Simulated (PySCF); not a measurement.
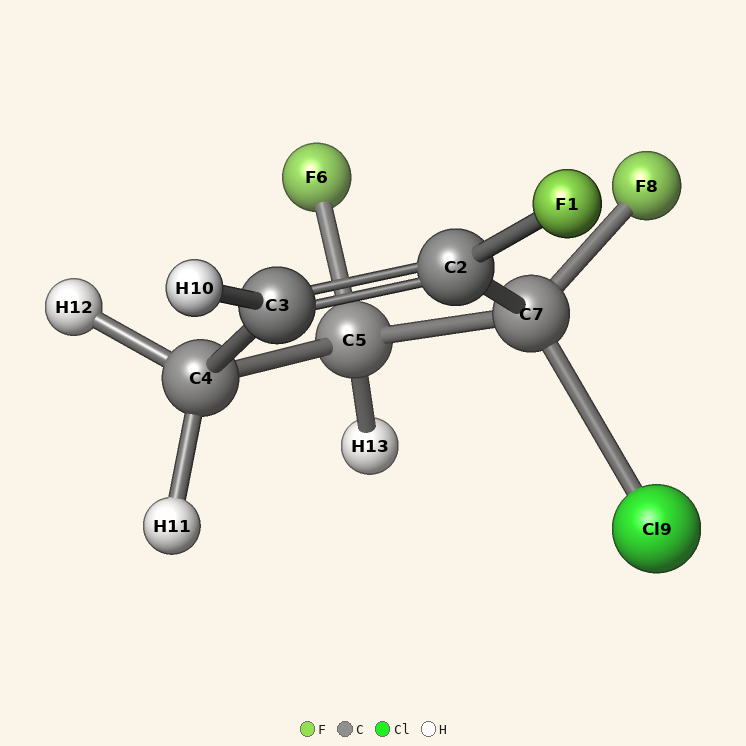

The computed structure is the end point of a GFN2-xTB optimisation. No frequency run is at hand to confirm it as a minimum. Method: B3LYP/pcJ-1 indirect spin-spin coupling, non-relativistic, gas phase (PySCF 2.14.0). Isotopes: 13C, 19F, 1H.

Give the spin–spin coupling constants of these pairs, with the number of bonds between them: F1/C2, C5/F6, C7/F8, F1/C7, C5/F8, F1/F8, C3/F6, F6/H11, F8/H13.

| pair | bonds apart | J (Hz) |
| --- | --- | --- |
| F1, C2 | 1 | −362.7 |
| C5, F6 | 1 | −253.1 |
| C7, F8 | 1 | −343.4 |
| F1, C7 | 2 | 18.7 |
| C5, F8 | 2 | 15.7 |
| F1, F8 | 3 | −7.5 |
| C3, F6 | 3 | −0.8 |
| F6, H11 | 3 | 25.4 |
| F8, H13 | 3 | −0.6 |

Density functionals are unreliable for couplings to fluorine, so those rows may be far off.

The B3LYP/pcJ-1 indirect spin-spin coupling run behind this (13 atoms in its input) needed 2 min of wall time on one thread (processor not recorded).
